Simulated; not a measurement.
```xyz
5

C     0.3622    0.5483    0.2613
C    -0.6852   -0.2359    0.2762
Al    1.8424    0.3803    1.5820
O    -1.5654   -0.9919    0.3906
H     0.4292    1.3244   -0.5029
```

Geometry: PBE0-D3(BJ)/pcseg-1.

Level of theory: isolated molecule in a Gaussian basis; Kohn-Sham density functional theory, functional PBE0.

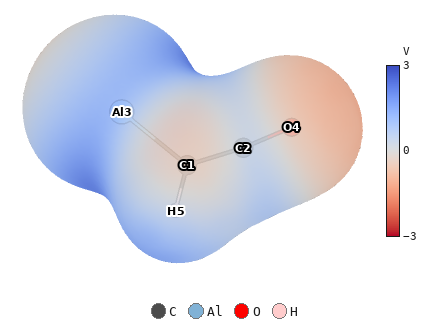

C2HAlO. The molecular electrostatic potential painted on the density surface at 0.002 e/bohr³, seen at a tilt; red is negative and blue positive.

### Describe the electrostatic potential map.

The most negative region (about −1.0 V) lies over O4, the most positive (about +2.2 V) over Al3. O4 is a likely acceptor of a hydrogen bond.

### How polar is the molecule by this calculation?

Its dipole moment is 1.80 D.

The run behind this (5 atoms in its input) took 5.4 s of wall time on one thread of Arm Neoverse V1. The host was shared, and the program was a development build.
